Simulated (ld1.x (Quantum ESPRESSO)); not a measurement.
# A TM potential for I, from input to tests

Aim: build the potential from the settings below, then test how well it stands in for the atom: other configurations, scattering, ghost states and the plane-wave cutoff that it needs.

The numbers are computed with ld1.x (Quantum ESPRESSO) 7.5 (PBE, scalar-relativistic, spin-unpolarised reference atom).

## 1. Starting point

The settings as typed:

```
element                 : iodine (I, Z = 53)
type                    : norm-conserving Troullier–Martins (Kleinman–Bylander form)
frozen core             : [Kr] 4d10
valence charge          : 7
reference configuration : 5s2 5p5
partial waves           : 5s (bound): rc 1.45 bohr; 5d channel at 0.3 Ry: rc 1.70 bohr; 5p (bound): rc 1.60 bohr
local potential         : the p channel
core correction         : Bessel-smoothed model core, default radius (core density twice the valence density)
```

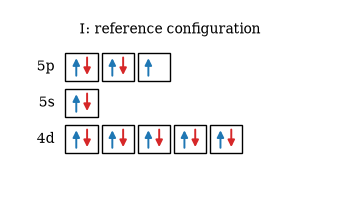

The outer shells as boxes. The arrows follow Hund's rule for the drawing; the calculation itself is spin-unpolarised.

The nodes and maxima of the atom's own shells, from an earlier all-electron run, set the scale for the radii.

All-electron outer shells of the reference configuration (PBE, scalar-relativistic, ld1.x):

```tsv
shell	level (eV)	outermost node (bohr)	outermost maximum (bohr)
4p	-127.57	0.37	0.72
4d	-50.28	0.35	0.78
5s	-17.41	0.88	1.70
5p	-7.09	0.96	2.02
```

## 2. The generation run

I.in reads:

```
 &input
   title='I', zed=53., rel=1, dft='PBE', iswitch=3,
   config='[Kr] 4d10 5s2 5p5 5d-2',
   nld=3, rlderiv=1.85, eminld=-3.0, emaxld=5.0, deld=0.02
 /
 &inputp
   pseudotype=2, tm=.true., lloc=1,
   nlcc=.true., new_core_ps=.true.,
   file_pseudopw='I.UPF', file_wfcaegen='ae.wfc', file_wfcncgen='nc.wfc', file_beta='beta', file_chi='chi'
 /
3
5S  1  0   2.00   0.00  1.45  1.45  0.0
5D  3  2  -2.00   0.30  1.70  1.70  0.0
5P  2  1   5.00   0.00  1.60  1.60  0.0
 &test
   configts(1)='5s2 5p5'
 /
```

On the command line:

```console
$ ld1.x < I.in > I.out
```

Output in I.out (without the banner and most projector matrices):

```text
     Program LD1 v.7.5
     --------------------------- All-electron run ----------------------------

     I
     scalar relativistic calculation

     atomic number is 53.00
     dft =PBE   lsd =0 sic =0 latt =0  beta=0.20 tr2=1.0E-14
     Exchange-correlation= PBE
                           (   1   4   3   4   0   0   0)
     mesh =1247 r(mesh) =  99.95380 a.u. xmin = -7.00 dx = 0.01250
     1 Ry =  13.60569312 eV, c = 137.03599908

     n l     nl                  e(Ry)          e(Ha)          e(eV)
     1 0     1S 1( 2.00)     -2424.3583     -1212.1792    -32985.0753
     2 0     2S 1( 2.00)      -374.5694      -187.2847     -5096.2757
     2 1     2P 1( 6.00)      -336.1798      -168.0899     -4573.9590
     3 0     3S 1( 2.00)       -75.5998       -37.7999     -1028.5883
     3 1     3P 1( 6.00)       -63.1611       -31.5805      -859.3504
     4 0     4S 1( 2.00)       -13.2735        -6.6367      -180.5947
     4 1     4P 1( 6.00)        -9.3762        -4.6881      -127.5694
     3 2     3D 1(10.00)       -44.5378       -22.2689      -605.9680
     4 2     4D 1(10.00)        -3.6954        -1.8477       -50.2791
     5 0     5S 1( 2.00)        -1.2794        -0.6397       -17.4072
     5 1     5P 1( 5.00)        -0.5208        -0.2604        -7.0858

     final scf error:  6.9E-15 reached in  24 iterations

     Etot =  -14232.800439 Ry,   -7116.400219 Ha, -193647.115053 eV

     Ekin =   14939.887313 Ry,    7469.943657 Ha,  203267.522078 eV
     Encl =  -34438.631382 Ry,  -17219.315691 Ha, -468561.450163 eV
     Eh   =    5627.968328 Ry,    2813.984164 Ha,   76572.409982 eV
     Exc  =    -362.024698 Ry,    -181.012349 Ha,   -4925.596949 eV

     normalization and overlap integrals

     s(1S/1S) =  1.000000  <r> =   0.0272  <r2> =    0.0010  r(max) =   0.0175
     s(2S/2S) =  1.000000  <r> =   0.1172  <r2> =    0.0162  r(max) =   0.0995
     s(2P/2P) =  1.000000  <r> =   0.1025  <r2> =    0.0128  r(max) =   0.0794
     s(3S/3S) =  1.000000  <r> =   0.3141  <r2> =    0.1127  r(max) =   0.2843
     s(3P/3P) =  1.000000  <r> =   0.3121  <r2> =    0.1130  r(max) =   0.2807
     s(4S/4S) =  1.000000  <r> =   0.7400  <r2> =    0.6185  r(max) =   0.6820
     s(4P/4P) =  1.000000  <r> =   0.7920  <r2> =    0.7147  r(max) =   0.7169
     s(3D/3D) =  1.000000  <r> =   0.2886  <r2> =    0.0986  r(max) =   0.2327
     s(4D/4D) =  1.000000  <r> =   0.9213  <r2> =    0.9944  r(max) =   0.7825
     s(5S/5S) =  1.000000  <r> =   1.9657  <r2> =    4.3827  r(max) =   1.6984
     s(5P/5P) =  1.000000  <r> =   2.4752  <r2> =    7.0926  r(max) =   2.0233

     ------------------------ End of All-electron run ------------------------

     --------------------- Generating NC pseudopotential ---------------------

      Generating local pot.: lloc=1, matching radius rcloc =   1.6000

      Computing core charge for nlcc:

       r > 1.41 : true rho core
      Core charge pseudized with two Bessel functions
      Integrated core pseudo-charge :  17.11

      Wfc   5S  rcut= 1.462  Using Troullier-Martins method

      Wfc   5D  rcut= 1.698  Using Troullier-Martins method

     ------------------- End of pseudopotential generation -------------------

     [... the all-electron block is printed once more ...]


     Computing logarithmic derivative in   1.84223
     Computing logarithmic derivative in   1.84223
     Computing the partial wave expansion
     R is outside the sphere for l=    0 j= 0.00
       no projector for channel:   1
     R is outside the sphere for l=    2 j= 0.00

     ---------------------- Testing the pseudopotential ----------------------

     I
     scalar relativistic calculation

     atomic number is 53.00   valence charge is  7.00
     dft =PBE   lsd =0 sic =0 latt =0  beta=0.20 tr2=1.0E-14
     mesh =1247 r(mesh) =  99.95380 xmin = -7.00 dx = 0.01250

     n l     nl             e AE (Ry)        e PS (Ry)    De AE-PS (Ry)
     1 0     5S   1( 2.00)       -1.27940       -1.27940       -0.00000
     2 1     5P   1( 5.00)       -0.52079       -0.52079       -0.00001

     eps = 6.5E-15  iter = 21

     Etot =  -14232.800439 Ry,   -7116.400219 Ha, -193647.115053 eV
     Etotps =   -58.702689 Ry,     -29.351344 Ha,    -798.690770 eV

     Ekin =       6.332312 Ry,       3.166156 Ha,      86.155499 eV
     Encl =     -42.626194 Ry,     -21.313097 Ha,    -579.958920 eV
     Ehrt =      18.984306 Ry,       9.492153 Ha,     258.294637 eV
     Ecxc =     -41.168510 Ry,     -20.584255 Ha,    -560.126112 eV
     (Ecc =     -35.545723 Ry,     -17.772861 Ha,    -483.624195 eV)
     Epseu=      -0.224603 Ry,      -0.112301 Ha,      -3.055873 eV

     ---------------------- End of pseudopotential test ----------------------
```

It took 1.7 s on 1 thread of Neoverse-N1, shared host. (Generation and the later configuration tests together.)

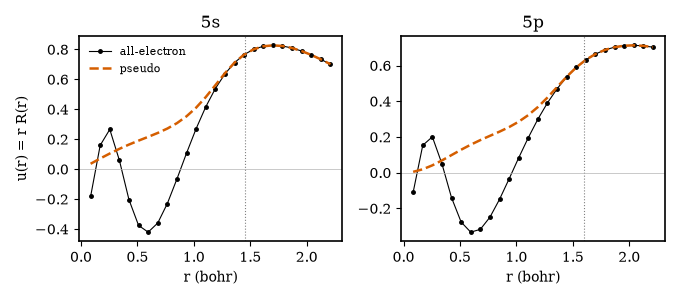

Bound waves of the atom and their pseudo partners (5s, 5p), with the matching radii dotted. The curves join 26 sampled radii, too few to resolve the innermost nodes.

## 3. Configuration tests

I.test.in reads:

```
 &input
   title='I', zed=53., rel=1, dft='PBE', iswitch=2,
   config='[Kr] 4d10 5s2 5p5 5d-2'
 /
 &test
   file_pseudo='I.UPF', nconf=8,
   configts(1)='5s2 5p5',
   configts(2)='5s2 5p4',
   configts(3)='5s2 5p3',
   configts(4)='5s2 5p2',
   configts(5)='5s2 5p1',
   configts(6)='5s1 5p6',
   configts(7)='5s2 5p5.3',
   configts(8)='5s1 5p5'
 /
```

On the command line:

```console
$ ld1.x < I.test.in > I.test.out
```

I.test.out, the pseudopotential blocks:

```text
     ---------------------- Testing the pseudopotential ----------------------

     I
     scalar relativistic calculation

     atomic number is 53.00   valence charge is  7.00
     dft =PBE   lsd =0 sic =0 latt =0  beta=0.20 tr2=1.0E-14
     mesh =1247 r(mesh) =  99.95380 xmin = -7.00 dx = 0.01250

     n l     nl             e AE (Ry)        e PS (Ry)    De AE-PS (Ry)
     1 0     5S   1( 2.00)       -1.27940       -1.27940       -0.00000
     2 1     5P   1( 5.00)       -0.52079       -0.52079       -0.00001

     eps = 6.5E-15  iter = 21

     Etot =  -14232.800439 Ry,   -7116.400219 Ha, -193647.115053 eV
     Etotps =   -58.702689 Ry,     -29.351344 Ha,    -798.690770 eV

     Ekin =       6.332312 Ry,       3.166156 Ha,      86.155499 eV
     Encl =     -42.626194 Ry,     -21.313097 Ha,    -579.958920 eV
     Ehrt =      18.984306 Ry,       9.492153 Ha,     258.294637 eV
     Ecxc =     -41.168510 Ry,     -20.584255 Ha,    -560.126112 eV
     (Ecc =     -35.545723 Ry,     -17.772861 Ha,    -483.624195 eV)
     Epseu=      -0.224603 Ry,      -0.112301 Ha,      -3.055873 eV

     ---------------------- End of pseudopotential test ----------------------

     ---------------------- Testing the pseudopotential ----------------------

     I
     scalar relativistic calculation

     atomic number is 53.00   valence charge is  7.00
     dft =PBE   lsd =0 sic =0 latt =0  beta=0.20 tr2=1.0E-14
     mesh =1247 r(mesh) =  99.95380 xmin = -7.00 dx = 0.01250

     n l     nl             e AE (Ry)        e PS (Ry)    De AE-PS (Ry)
     1 0     5S   1( 2.00)       -1.92933       -1.92927       -0.00006
     2 1     5P   1( 4.00)       -1.12812       -1.12803       -0.00009

     eps = 6.4E-15  iter = 13

     Etot =  -14231.982320 Ry,   -7115.991160 Ha, -193635.983973 eV
     Etotps =   -57.884425 Ry,     -28.942212 Ha,    -787.557721 eV
     dEtot_ae =       0.818119 Ry
     dEtot_ps =       0.818264 Ry,   Delta E=      -0.000145 Ry

     Ekin =       5.926441 Ry,       2.963220 Ha,      80.633332 eV
     Encl =     -37.768438 Ry,     -18.884219 Ha,    -513.865774 eV
     Ehrt =      14.787107 Ry,       7.393554 Ha,     201.188843 eV
     Ecxc =     -40.589303 Ry,     -20.294651 Ha,    -552.245598 eV
     (Ecc =     -35.545723 Ry,     -17.772861 Ha,    -483.624195 eV)
     Epseu=      -0.240232 Ry,      -0.120116 Ha,      -3.268523 eV

     ---------------------- End of pseudopotential test ----------------------

     ---------------------- Testing the pseudopotential ----------------------

     I
     scalar relativistic calculation

     atomic number is 53.00   valence charge is  7.00
     dft =PBE   lsd =0 sic =0 latt =0  beta=0.20 tr2=1.0E-14
     mesh =1247 r(mesh) =  99.95380 xmin = -7.00 dx = 0.01250

     n l     nl             e AE (Ry)        e PS (Ry)    De AE-PS (Ry)
     1 0     5S   1( 2.00)       -2.64620       -2.64718        0.00098
     2 1     5P   1( 3.00)       -1.79929       -1.80013        0.00083

     eps = 3.8E-15  iter = 10

     Etot =  -14230.523651 Ry,   -7115.261826 Ha, -193616.137782 eV
     Etotps =   -56.425125 Ry,     -28.212562 Ha,    -767.702931 eV
     dEtot_ae =       2.276787 Ry
     dEtot_ps =       2.277564 Ry,   Delta E=      -0.000777 Ry

     Ekin =       5.292178 Ry,       2.646089 Ha,      72.003755 eV
     Encl =     -32.351561 Ry,     -16.175781 Ha,    -440.165412 eV
     Ehrt =      10.819897 Ry,       5.409949 Ha,     147.212201 eV
     Ecxc =     -39.923749 Ry,     -19.961874 Ha,    -543.190277 eV
     (Ecc =     -35.545723 Ry,     -17.772861 Ha,    -483.624195 eV)
     Epseu=      -0.261890 Ry,      -0.130945 Ha,      -3.563198 eV

     ---------------------- End of pseudopotential test ----------------------

     ---------------------- Testing the pseudopotential ----------------------

     I
     scalar relativistic calculation

     atomic number is 53.00   valence charge is  7.00
     dft =PBE   lsd =0 sic =0 latt =0  beta=0.20 tr2=1.0E-14
     mesh =1247 r(mesh) =  99.95380 xmin = -7.00 dx = 0.01250

     n l     nl             e AE (Ry)        e PS (Ry)    De AE-PS (Ry)
     1 0     5S   1( 2.00)       -3.41498       -3.41948        0.00450
     2 1     5P   1( 2.00)       -2.52054       -2.52494        0.00440

     eps = 7.3E-16  iter =  9

     Etot =  -14228.368071 Ry,   -7114.184035 Ha, -193586.809613 eV
     Etotps =   -54.266645 Ry,     -27.133322 Ha,    -738.335314 eV
     dEtot_ae =       4.432368 Ry
     dEtot_ps =       4.436044 Ry,   Delta E=      -0.003676 Ry

     Ekin =       4.434714 Ry,       2.217357 Ha,      60.337356 eV
     Encl =     -26.502760 Ry,     -13.251380 Ha,    -360.588421 eV
     Ehrt =       7.282813 Ry,       3.641407 Ha,      99.087720 eV
     Ecxc =     -39.191560 Ry,     -19.595780 Ha,    -533.228338 eV
     (Ecc =     -35.545723 Ry,     -17.772861 Ha,    -483.624195 eV)
     Epseu=      -0.289851 Ry,      -0.144926 Ha,      -3.943630 eV

     ---------------------- End of pseudopotential test ----------------------

     ---------------------- Testing the pseudopotential ----------------------

     I
     scalar relativistic calculation

     atomic number is 53.00   valence charge is  7.00
     dft =PBE   lsd =0 sic =0 latt =0  beta=0.20 tr2=1.0E-14
     mesh =1247 r(mesh) =  99.95380 xmin = -7.00 dx = 0.01250

     n l     nl             e AE (Ry)        e PS (Ry)    De AE-PS (Ry)
     1 0     5S   1( 2.00)       -4.22587       -4.23858        0.01271  !
     2 1     5P   1( 1.00)       -3.28265       -3.29609        0.01343  !

     eps = 7.8E-16  iter =  7

     Etot =  -14225.470376 Ry,   -7112.735188 Ha, -193547.384469 eV
     Etotps =   -51.359849 Ry,     -25.679924 Ha,    -698.786342 eV
     dEtot_ae =       7.330063 Ry
     dEtot_ps =       7.342840 Ry,   Delta E=      -0.012777 Ry

     Ekin =       3.353653 Ry,       1.676826 Ha,      45.628768 eV
     Encl =     -20.305190 Ry,     -10.152595 Ha,    -276.266181 eV
     Ehrt =       4.319316 Ry,       2.159658 Ha,      58.767287 eV
     Ecxc =     -38.402677 Ry,     -19.201338 Ha,    -522.495038 eV
     (Ecc =     -35.545723 Ry,     -17.772861 Ha,    -483.624195 eV)
     Epseu=      -0.324951 Ry,      -0.162475 Ha,      -4.421178 eV

     ---------------------- End of pseudopotential test ----------------------

     ---------------------- Testing the pseudopotential ----------------------

     I
     scalar relativistic calculation

     atomic number is 53.00   valence charge is  7.00
     dft =PBE   lsd =0 sic =0 latt =0  beta=0.20 tr2=1.0E-14
     mesh =1247 r(mesh) =  99.95380 xmin = -7.00 dx = 0.01250

     n l     nl             e AE (Ry)        e PS (Ry)    De AE-PS (Ry)
     1 0     5S   1( 1.00)       -1.33222       -1.33288        0.00066
     2 1     5P   1( 6.00)       -0.55997       -0.55983       -0.00014

     eps = 7.8E-15  iter = 20

     Etot =  -14232.034993 Ry,   -7116.017496 Ha, -193636.700626 eV
     Etotps =   -57.936752 Ry,     -28.968376 Ha,    -788.269669 eV
     dEtot_ae =       0.765446 Ry
     dEtot_ps =       0.765937 Ry,   Delta E=      -0.000491 Ry

     Ekin =       6.776013 Ry,       3.388006 Ha,      92.192351 eV
     Encl =     -42.252660 Ry,     -21.126330 Ha,    -574.876720 eV
     Ehrt =      18.691768 Ry,       9.345884 Ha,     254.314466 eV
     Ecxc =     -41.034558 Ry,     -20.517279 Ha,    -558.303599 eV
     (Ecc =     -35.545723 Ry,     -17.772861 Ha,    -483.624195 eV)
     Epseu=      -0.117316 Ry,      -0.058658 Ha,      -1.596167 eV

     ---------------------- End of pseudopotential test ----------------------

     ---------------------- Testing the pseudopotential ----------------------

     I
     scalar relativistic calculation

     atomic number is 53.00   valence charge is  7.00
     dft =PBE   lsd =0 sic =0 latt =0  beta=0.20 tr2=1.0E-14
     mesh =1247 r(mesh) =  99.95380 xmin = -7.00 dx = 0.01250

     n l     nl             e AE (Ry)        e PS (Ry)    De AE-PS (Ry)
     1 0     5S   1( 2.00)       -1.10122       -1.10131        0.00009
     2 1     5P   1( 5.30)       -0.35438       -0.35444        0.00006

     eps = 9.7E-15  iter = 23

     Etot =  -14232.931472 Ry,   -7116.465736 Ha, -193648.897846 eV
     Etotps =   -58.833762 Ry,     -29.416881 Ha,    -800.474116 eV
     dEtot_ae =      -0.131033 Ry
     dEtot_ps =      -0.131074 Ry,   Delta E=       0.000041 Ry

     Ekin =       6.408222 Ry,       3.204111 Ha,      87.188305 eV
     Encl =     -43.943870 Ry,     -21.971935 Ha,    -597.886803 eV
     Ehrt =      20.243537 Ry,      10.121769 Ha,     275.427359 eV
     Ecxc =     -41.320510 Ry,     -20.660255 Ha,    -562.194183 eV
     (Ecc =     -35.545723 Ry,     -17.772861 Ha,    -483.624195 eV)
     Epseu=      -0.221142 Ry,      -0.110571 Ha,      -3.008794 eV

     ---------------------- End of pseudopotential test ----------------------

     ---------------------- Testing the pseudopotential ----------------------

     I
     scalar relativistic calculation

     atomic number is 53.00   valence charge is  7.00
     dft =PBE   lsd =0 sic =0 latt =0  beta=0.20 tr2=1.0E-14
     mesh =1247 r(mesh) =  99.95380 xmin = -7.00 dx = 0.01250

     n l     nl             e AE (Ry)        e PS (Ry)    De AE-PS (Ry)
     1 0     5S   1( 1.00)       -1.98438       -1.98486        0.00049
     2 1     5P   1( 5.00)       -1.17158       -1.17144       -0.00013

     eps = 2.2E-15  iter = 12

     Etot =  -14231.175313 Ry,   -7115.587657 Ha, -193625.004094 eV
     Etotps =   -57.077019 Ry,     -28.538509 Ha,    -776.572401 eV
     dEtot_ae =       1.625126 Ry
     dEtot_ps =       1.625670 Ry,   Delta E=      -0.000545 Ry

     Ekin =       6.385654 Ry,       3.192827 Ha,      86.881244 eV
     Encl =     -37.398545 Ry,     -18.699273 Ha,    -508.833132 eV
     Ehrt =      14.509879 Ry,       7.254939 Ha,     197.416960 eV
     Ecxc =     -40.448979 Ry,     -20.224490 Ha,    -550.336401 eV
     (Ecc =     -35.545723 Ry,     -17.772861 Ha,    -483.624195 eV)
     Epseu=      -0.125027 Ry,      -0.062513 Ha,      -1.701072 eV

     ---------------------- End of pseudopotential test ----------------------
```

The tests as a table, with energies relative to 5s2 5p5.

```tsv
valence configuration	charge	ΔE all-electron (eV)	error AE − PS (meV)
5s2 5p4	+1	11.131	-2.0
5s2 5p3	+2	30.977	-11
5s2 5p2	+3	60.305	-50
5s2 5p1	+4	99.731	-174
5s1 5p6	0	10.414	-6.7
5s2 5p5.3	-0.3	-1.783	+0.6
5s1 5p5	+1	22.111	-7.4
```

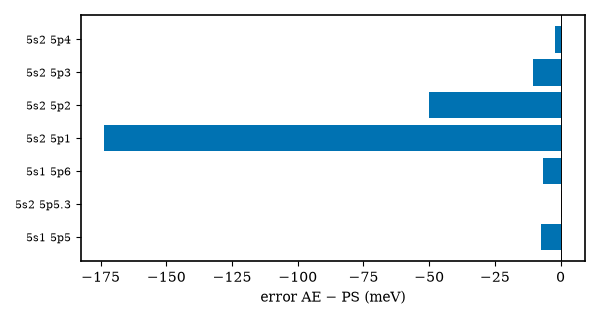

Error of the potential in each test configuration.

## 4. Does it scatter like the atom?

Taken from the files of the generation run. The phase is arctan(r·u′/u) with u = r·R, unwrapped, with energies in Ry. A pole is an energy at which the radial function vanishes at the test radius. The pseudo phase is shifted by a multiple of π to meet the all-electron one at the reference energy. Levels narrower than the energy grid can be missing from the poles. The last column is the largest difference on the grid between −1 and +1 Ry.

```tsv
channel	radius (bohr)	reference (Ry)	poles AE	poles PS	window around the reference with phases within 0.05 rad (Ry)	largest difference near zero (rad)
s	1.84	-1.28	3.45	3.92	the whole range	0.010
p	1.84	-0.52	none	3.73	below 1.2	0.042
d	1.84	0.30	none	none	-2.7 to 2.2	0.004
```

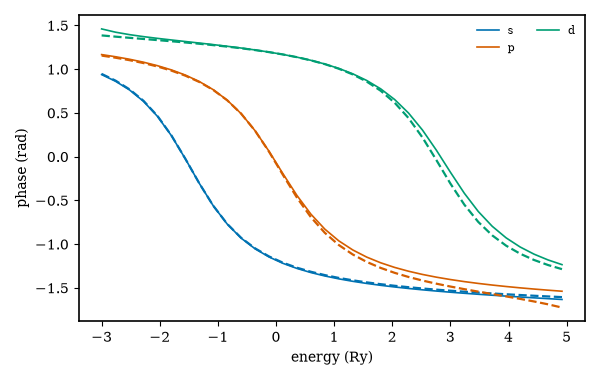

Phases by channel: all-electron solid, pseudo dashed.

## 5. Cutoff and ghost test in a Bessel basis

This step uses the generator's waves and projectors in a separate script. Basis: spherical Bessel functions vanishing at 20 bohr, q² up to the cutoff; potential fixed at the reference.

All-electron valence levels (Ry): 5s -1.2794, 5p -0.5208. The lowest levels of each channel (Ry) by cutoff; the last column sums, over occupied levels, occupation times the distance from the level at 400 Ry. A positive value at high cutoff is not a bound level.

| cutoff (Ry) | s #1 | s #2 | d #1 | p #1 | f #1 | Σ f·Δε (mRy) |
| --- | --- | --- | --- | --- | --- | --- |
| 8 | -6.4068 | -1.1866 | 0.0556 | -0.4815 | 0.1154 | 382.1 |
| 12 | -12.5498 | -1.2235 | 0.0554 | -0.4904 | 0.1154 | 263.8 |
| 21 | -17.5824 | -1.2389 | 0.0539 | -0.4939 | 0.1154 | 215.5 |
| 30 | -17.7216 | -1.2639 | 0.0525 | -0.5084 | 0.1154 | 93.1 |
| 40 | -18.1830 | -1.2733 | 0.0498 | -0.5182 | 0.1154 | 25.3 |
| 55 | -18.3630 | -1.2751 | 0.0236 | -0.5197 | 0.1154 | 14.1 |
| 70 | -18.5245 | -1.2782 | -0.7901 | -0.5203 | 0.1154 | 4.7 |
| 90 | -18.6736 | -1.2785 | -3.1633 | -0.5206 | 0.1154 | 2.8 |
| 120 | -18.7512 | -1.2792 | -4.6729 | -0.5207 | 0.1154 | 0.8 |
| 160 | -18.8008 | -1.2793 | -4.8474 | -0.5208 | 0.1154 | 0.3 |
| 400 | -18.8408 | -1.2794 | -4.8551 | -0.5208 | 0.1154 | 0.0 |

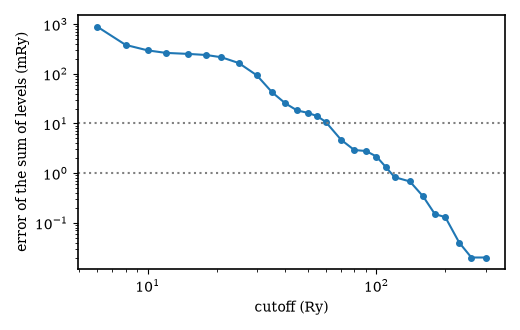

Occupation-weighted error of the valence levels against the cutoff; the dotted lines mark 10 and 1 mRy.

The sum stays within 10 mRy from 70 Ry and within 1 mRy from 120 Ry. The sum leaves out empty levels, which can need more. Ghost test: ghost states, bound below the all-electron valence or empty levels of the same l: s at -256.3 eV, d at -66.1 eV.

## 6. Outcome

| quantity | value |
| --- | --- |
| cutoffs for 10 and 1 mRy, occupied levels | 70 Ry and 120 Ry |
| bound ghosts | s at -256.34 eV, d at -66.06 eV |
| largest test error (AE − PS) | -174 meV, for 5s2 5p1 |
| largest phase difference near zero energy, channels read | 0.042 rad |

What this shows: It has a bound ghost (s, d), a state that the atom doesn't have, and that rules the file out. By total energies transferability is fair for so large an energy: the largest error is 174 meV on 99.7 eV, for 5s2 5p1. That test lies far up in energy; among those under 40 eV, nearer to bonding, the largest error is 11 meV. The potential is of middling hardness: the looser tolerance needs 70 Ry. The slowest occupied level is 5s: taken alone it needs 80 Ry to come within 1 mRy, against 60 Ry for 5p. Near zero energy the largest phase difference among the channels read is 0.04 rad, in the p channel. All of this concerns the isolated atom, not yet a solid.
